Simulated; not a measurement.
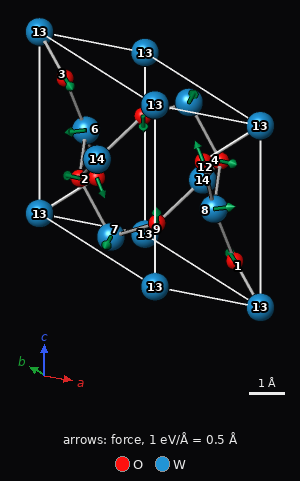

Starting geometry of crystalline W$_{3}$O$_{4}$ (a generated structure, set up in P2_1/c) with the computed forces as green arrows. Style: ball-and-stick. Shown: the cell of the calculation, slightly off an axis.

The start is a swapped structure.

Method: DFT, PAW plane waves, r2SCAN. (plane-wave cutoff 500 eV; k-point mesh 6 × 2 × 4; occupations fermi dirac; smearing width 0.1 eV; no spin polarisation; cell and atoms relaxed; force threshold 0.03 eV/Å; at most 60 steps)

Is this structure relaxed? If not, where do the atoms go?

It isn't relaxed: the largest force vector, on O atoms, is 1.88 eV/Å. The final displacements have little in common with the starting forces (cosine between the two patterns 0.29). After 20 accepted moves (24 points after the start) the energy has fallen by 15.050 eV per cell of the calculation. The largest force component goes from 1.8 to 0.0027 eV/Å. The pressure goes from 34.11 to −0.01 GPa. The line search rejected the trial steps at points 10, 20 of the run, counted from 0. The SCF was repeated twice at an unchanged geometry on a basis and grid sized afresh for the cell, which shifted the energy by 0.492 eV per cell of the calculation at most. The largest moves relative to the cell, 0.60 Å, are those of W atoms. By element the largest moves are W 0.60 Å, O 0.57 Å. The drawn cell changes as follows: a 3.395 → 4.636 Å (+36.5 %), b 8.736 → 8.872 Å (+1.6 %), c 5.386 → 4.906 Å (−8.9 %), β 106.1° → 104.0°; the volume changes by +27.6 %. Near-neighbour distances that change, for instance: W–W 3.174 → 3.916 Å, W–W 3.100 → 2.416 Å, W–W 3.116 → 2.743 Å, W–W 3.099 → 2.726 Å. New near contacts form: W–W (3.10 → 2.42 Å). Bond angles that change, for instance: W–O–W 108.3° → 155.5°, O–W–O 171.2° → 132.6°, W–O–W 107.5° → 85.0°. The space group stays P2_1/c (No. 14). The run took 17 min on 2 threads of Arm Neoverse V1, on a shared host, peak memory 1.3 GiB.
